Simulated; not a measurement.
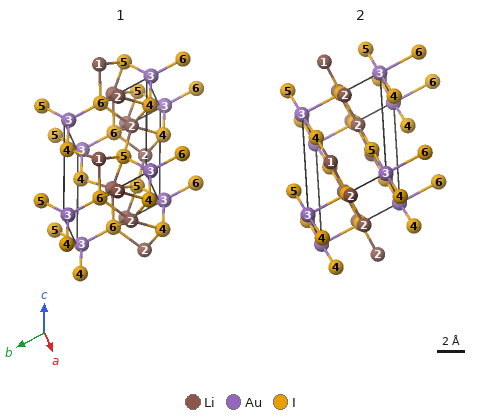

Two geometries of a crystal of Li2AuI3 (built on the Sr2PdO3-71 type type), drawn at one scale. One is the start of a relaxation, the other its converged end. A ball-and-stick model of the cell of the calculation, reduced to other axes, seen from a free direction. Lengths and directions refer to the drawn axes.

Level of theory: DFT, PBEsol, plane waves, PAW. Set-up: plane-wave cutoff 420 eV; k-point mesh 6 × 6 × 6; occupations fermi dirac; smearing width 0.05 eV; no spin polarisation; cell and atoms relaxed; force threshold 0.01 eV/Å; at most 120 steps.

Which of the two is the end point?

Answer. Structure 1 is the relaxed one. Case: shaken. After 17 accepted moves (18 points after the start) the energy has fallen by 0.905 eV per cell of the calculation. The largest force component goes from 0.21 to 0.0037 eV/Å. Pressure: −0.05 GPa at the start and 0.00 GPa at the end. The SCF was repeated once at an unchanged geometry on a basis and grid sized afresh for the cell, which shifted the energy by 1.6 meV per cell of the calculation at most. The largest moves relative to the cell, 0.86 Å, are those of Li1 and I4. I4 goes roughly along +b. Largest moves by element: I 0.86 Å, Li 0.86 Å, Au 0.40 Å. Cell: a 4.180 → 4.095 Å (−2.0 %), b 6.668 → 7.062 Å (+5.9 %), c 8.082 → 7.495 Å (−7.3 %), α 114.0° → 118.0°, β 103.4° → 105.7°, γ 90.6° → 90.2°. Volume −8.5 %. Near-neighbour distances that change, for instance: Li2–I4 4.008 → 2.825 Å, Li1–I5 3.998 → 2.825 Å, Li1–I5 (another image) 3.938 → 2.824 Å, Au3–I6 3.355 → 2.731 Å. New bonds form, among them: Li1–I5 (3.94 → 2.82 Å), Li1–I5 (4.00 → 2.83 Å), Li2–I4 (4.00 → 2.82 Å), Li2–I4 (4.01 → 2.83 Å). Among the angles between lasting bonds that change: Li1–I4–Au3 178.5° → 115.2°, Li2–I5–Au3 177.4° → 115.2°, I4–Au3–I5 177.9° → 126.1°. Within 0.06 Å the space group is P1 at the start and Imm2 at the end; at a tighter tolerance small leftover displacements or strains of the cell lower it.

Cost: the PBEsol relaxation behind this (6 atoms in its input) took 10 min on 2 threads of Arm Neoverse V2, with a peak memory of 1.1 GiB. The command was `dft run input.yaml --threads 2 --pin off --max-ram 2211MiB --backend cpu --events-out ev --progress --plain --runs-dir out`. The host was shared with other jobs. The program was a development build.
